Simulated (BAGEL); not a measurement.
# GeCl2 (SMILES Cl[Ge]Cl): HF/aug-cc-pVDZ (density fitting with cc-pvqz-jkfit)

What is the vertical ionisation energy of GeCl2 at HF/aug-cc-pVDZ (density fitting with cc-pvqz-jkfit)? 

The calculation is run with BAGEL 1.2.2.

1 further run of the same task is left out (set aside as unsound or not needed).

## Step 1: Starting point

GeCl2 has 3 atoms, charge 0, and is taken as a singlet. SMILES: `Cl[Ge]Cl`. The coordinates come from a PBE0-D4/def2-TZVP relaxation.

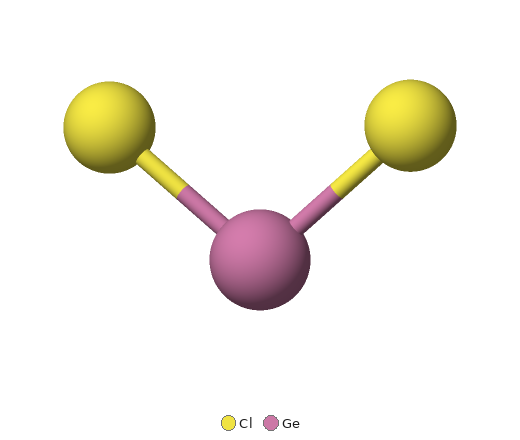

The structure, seen from a chosen angle (chlorine yellow, germanium pink).

## Step 2: The energy at HF/aug-cc-pVDZ (density fitting with cc-pvqz-jkfit)

Contents of job.json:

```json
{ "bagel": [

{
  "title": "molecule",
  "basis": "aug-cc-pvdz.json",
  "df_basis": "cc-pvqz-jkfit",
  "angstrom": true,
  "geometry": [
    { "atom": "Cl", "xyz": [   -0.065420,   -1.681680,    0.422740 ] },
    { "atom": "Ge", "xyz": [   -0.421210,    0.067170,   -0.832020 ] },
    { "atom": "Cl", "xyz": [    0.486630,    1.614500,    0.409270 ] }
  ]
},
{
  "title": "hf"
},
{
  "title": "print",
  "file": "orbitals.molden",
  "orbitals": true
}

]}
```

The basis set aug-cc-pVDZ is read from a file made from the Basis Set Exchange's data (not shown).

The run is started by

```console
$ BAGEL_NUM_THREADS=1 BAGEL job.json > job.out
```

The program printed:

```text
* using 1 threads per process

  ===============================================================
  ===============================================================

  *** Geometry ***

  { "atom" : "Cl", "xyz" : [     -0.123626,     -3.177915,      0.798863 ] },
  { "atom" : "Ge", "xyz" : [     -0.795972,      0.126933,     -1.572290 ] },
  { "atom" : "Cl", "xyz" : [      0.919597,      3.050963,      0.773408 ] },

  Number of auxiliary basis functions:      514

  Since a DF basis is specified, we compute 2- and 3-index integrals:
    o Being stored without compression. Storage requirement is 0.033 GB

  Number of basis functions:       90
  Number of electrons      :       66

    * METHOD: MOLECULE                             0.35

  *** RHF ***

  === Nuclear Repulsion ===
   309.6694478772

      * DIIS with orbital gradients will be used.

  === RHF iteration (aug-cc-pvdz.json) ===
      0      -2994.24665702          0.01273477           0.14
      1      -2994.38772277          0.00830912           0.15
      2      -2994.43708652          0.00117327           0.14
      3      -2994.43921956          0.00029104           0.13
      4      -2994.43939504          0.00012630           0.13
      5      -2994.43942647          0.00002929           0.13
      6      -2994.43942761          0.00000666           0.13
      7      -2994.43942766          0.00000209           0.13
      8      -2994.43942766          0.00000081           0.13
      9      -2994.43942766          0.00000029           0.13
     10      -2994.43942766          0.00000008           0.14
     11      -2994.43942766          0.00000003           0.13
     12      -2994.43942766          0.00000001           0.12
     13      -2994.43942766          0.00000000           0.14
    * SCF iteration converged.

    * Permanent dipole moment:
           (    0.387930,    -0.062010,     0.766326) a.u.

    * METHOD: HF                                   2.16

    * METHOD: PRINT                                0.04

  ===============================================================
```

Wall time 3.3 s (1 thread of AMD EPYC 7R43 (Zen 3), shared host); peak memory 0.14 GiB.

## Step 3: The doublet cation at the same level

Contents of job.json:

```json
{ "bagel": [

{
  "title": "molecule",
  "basis": "aug-cc-pvdz.json",
  "df_basis": "cc-pvqz-jkfit",
  "angstrom": true,
  "geometry": [
    { "atom": "Cl", "xyz": [      -0.065420,      -1.681680,       0.422740 ] },
    { "atom": "Ge", "xyz": [      -0.421210,       0.067170,      -0.832020 ] },
    { "atom": "Cl", "xyz": [       0.486630,       1.614500,       0.409270 ] }
  ]
},

{
  "title": "uhf",
  "charge": 1,
  "nopen": 1
},

{
  "title": "print",
  "file": "orbitals.molden",
  "orbitals": true
}

]}
```

The basis set aug-cc-pVDZ is read from a file made from the Basis Set Exchange's data (not shown).

The run is started by

```console
$ BAGEL_NUM_THREADS=1 BAGEL job.json > job.out
```

The program printed:

```text
* using 1 threads per process

  ===============================================================
  ===============================================================

  *** Geometry ***

  { "atom" : "Cl", "xyz" : [     -0.123626,     -3.177915,      0.798863 ] },
  { "atom" : "Ge", "xyz" : [     -0.795972,      0.126933,     -1.572290 ] },
  { "atom" : "Cl", "xyz" : [      0.919597,      3.050963,      0.773408 ] },

  Number of auxiliary basis functions:      514

  Since a DF basis is specified, we compute 2- and 3-index integrals:
    o Being stored without compression. Storage requirement is 0.033 GB

  Number of basis functions:       90
  Number of electrons      :       66

    * METHOD: MOLECULE                             0.34

  *** Open-shell HF ***

  === Nuclear Repulsion ===
   309.6694478772

      * DIIS with orbital gradients will be used.

  === UHF iteration (aug-cc-pvdz.json) ===
      0      -2993.83404351          0.03117134           0.25
      1      -2993.98320245          0.02348538           0.25
      2      -2994.04883828          0.01364807           0.25
      3      -2994.08114258          0.00109362           0.25
      4      -2994.08249045          0.00041702           0.26
      5      -2994.08271124          0.00014422           0.30
      6      -2994.08275448          0.00006204           0.26
      7      -2994.08276479          0.00004269           0.24
      8      -2994.08277169          0.00002460           0.26
      9      -2994.08277361          0.00001198           0.27
     10      -2994.08277389          0.00000479           0.29
     11      -2994.08277393          0.00000209           0.30
     12      -2994.08277394          0.00000070           0.34
     13      -2994.08277395          0.00000027           0.32
     14      -2994.08277395          0.00000013           0.26
     15      -2994.08277395          0.00000007           0.33
     16      -2994.08277395          0.00000004           0.28
     17      -2994.08277395          0.00000001           0.28
     18      -2994.08277395          0.00000001           0.27
    * SCF iteration converged.

    * S^2 (UHF) is 0.7890

    * Permanent dipole moment:
           (    0.553914,    -0.088356,     1.094153) a.u.

    * METHOD: UHF                                  5.53

    * METHOD: PRINT                                0.06

  ===============================================================
```

It took 6.6 s on 1 thread of AMD EPYC 7R43 (Zen 3), shared host; peak memory 0.14 GiB.

## Step 4: Results

At HF/aug-cc-pVDZ (density fitting with cc-pvqz-jkfit):

| quantity | value |
| --- | --- |
| singlet GeCl2: total energy | -2994.43943 Eh |
| singlet GeCl2: dipole moment | 2.19 D |
| singlet GeCl2: HOMO energy | -10.59 eV |
| singlet GeCl2: LUMO energy | -0.24 eV |
| singlet GeCl2: HOMO–LUMO gap | 10.35 eV |
| doublet cation: total energy | -2994.08277 Eh |
| doublet cation: ⟨S²⟩ | 0.789 |
| vertical ionisation energy (to the doublet cation) | 9.705 eV |

**Reading.** The vertical ionisation energy comes to 9.71 eV (224 kcal/mol). −ε(HOMO) before ionisation, 10.59 eV, is 0.89 eV above this ionisation energy.
